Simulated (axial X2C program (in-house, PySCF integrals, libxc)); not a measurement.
**Relativistic diatomic calculation, with input and output: AcNa⁺**

- system: AcNa⁺. The reference is closed-shell AcNa; the roots are the vertical energies to take an electron from it, which leaves states of AcNa⁺. The distance is the PBE0 minimum at charge 0.
- method: EOM-IP-CCSD, two-component X2C with atomic mean-field Coulomb and Gaunt terms, Ac dyall-cv3z, Na dyall-cv3z (cores contracted) (axial X2C program (in-house, PySCF integrals, libxc))

Summary:

- outcome: converged
- HF energy of the reference AcNa: −25887.29361 hartree
- MP2 energy of the reference AcNa: −25887.79872 hartree
- CCSD energy of the reference AcNa (with the MP2 share of the virtual spinors left out of the coupled-cluster step): −25887.82163 hartree
- CCSD(T) energy of the reference AcNa: −25887.83312 hartree
- T1 diagnostic (spinor form; for a closed shell √2 times the usual value): 0.066
- hardware: 1 thread of Arm Neoverse V2, 24 GiB of memory available, shared host
- wall time: 21 s
- peak memory: 1.3 GiB

The input:
```
{"zs": [89, 11], "q": 1, "bas": ["dyall-cv3z", "dyall-cv3z"], "r0": 3.41, "eom": "ip", "rq": 0, "thr": -2.0, "nmax": 95, "grid": [1, 0.96, 1.045, 0.92, 1.09, 1.15]}
```

The line is the task of a batch: nuclear charges, charge, bases, a first guess of the distance and further settings. This report covers the levels named above. The log is that of the reference distance 3.836 Å.

Launched within a batch (the task file carries these settings):
```bash
python <driver script> task.json out
```

Log:
```
two-component X2C + atomic mean field  HF
basis functions 274  fitting functions 1265  grid points 5089
iter        total energy     max residual
   1     -25887.254215769     1.33e+00
   2     -25887.289717802     1.01e-02
   3     -25887.291710646     5.92e-02
   4     -25887.292807172     2.77e-02
   5     -25887.293345425     4.80e-03
   6     -25887.293512144     9.04e-03
   7     -25887.293581087     4.29e-03
   8     -25887.293599017     3.52e-04
   9     -25887.293605374     1.34e-03
  10     -25887.293607415     5.33e-04
  11     -25887.293608552     1.88e-04
  12     -25887.293609093     3.56e-04
  13     -25887.293609368     1.56e-04
  14     -25887.293609562     6.63e-05
  15     -25887.293609729     1.86e-04
  16     -25887.293609825     1.36e-04
  17     -25887.293609857     3.19e-05
  18     -25887.293609864     1.21e-05
  19     -25887.293609865     1.26e-05
  20     -25887.293609865     3.71e-06
  21     -25887.293609865     7.84e-07
converged
one-electron -35434.75890207  Coulomb 9903.56119627  exact exchange -464.03336603  xc functional 0.00000000  nuclear repulsion 135.05330800  atomic mean-field constant -27.11584603
correlated 20  virtual 358  natural virtual 82  E(MP2) -0.505109509  MP2 remainder -0.091544907
iter   CCSD correlation   residual
   1     -0.424449094   1.77e-01
   2     -0.434706071   8.69e-02
   3     -0.435870337   4.35e-02
   4     -0.435788541   2.56e-02
   5     -0.436216556   1.72e-02
   6     -0.436341641   1.16e-02
   7     -0.436429420   6.80e-03
   8     -0.436447915   4.68e-03
   9     -0.436432151   3.73e-03
  10     -0.436456258   2.68e-03
  11     -0.436461335   1.72e-03
  12     -0.436478766   9.41e-04
  13     -0.436474927   4.84e-04
  14     -0.436473802   2.96e-04
  15     -0.436473848   1.90e-04
  16     -0.436474128   1.10e-04
  17     -0.436475210   6.77e-05
  18     -0.436475403   3.98e-05
  19     -0.436475641   2.56e-05
  20     -0.436475829   1.90e-05
  21     -0.436475943   1.47e-05
  22     -0.436476093   1.16e-05
  23     -0.436476131   8.44e-06
  24     -0.436476153   6.02e-06
  25     -0.436476146   3.84e-06
(T) -0.011492320534318713  T1 0.0660  D1 0.2051  max T2 0.122
EOM-IP-CCSD roots
2*Omega      energy/Eh   energy/eV  one-particle weight
    1       0.16668074      4.5356      0.921
    1       0.21959393      5.9755      0.440
    1       0.22425309      6.1022      0.156
    1       0.24981761      6.7979      0.037
    3       0.22478380      6.1167      0.000
    3       0.22732147      6.1857      0.000
    3       0.25367063      6.9027      0.000
    5       0.22947005      6.2442      0.000
```

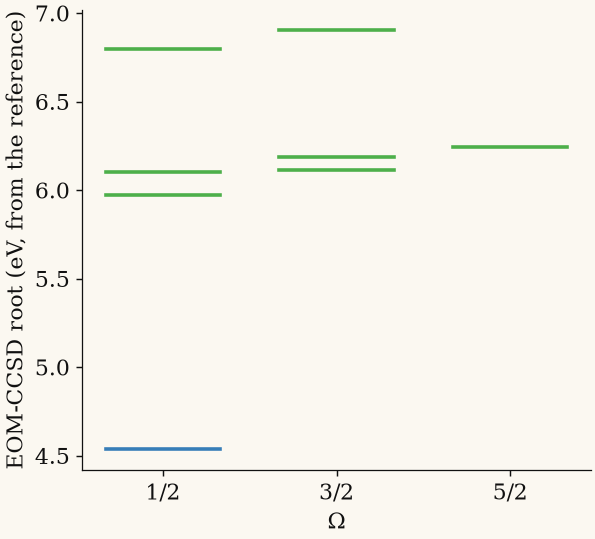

*EOM-CCSD roots by Ω at 3.84 Å; roots whose one-particle weight is under 0.8 have the second colour.*

The lowest has Ω = 1/2 and lies at 4.536 eV, with one-particle weight 0.92. 7 of the 8 roots are less well described at this level.
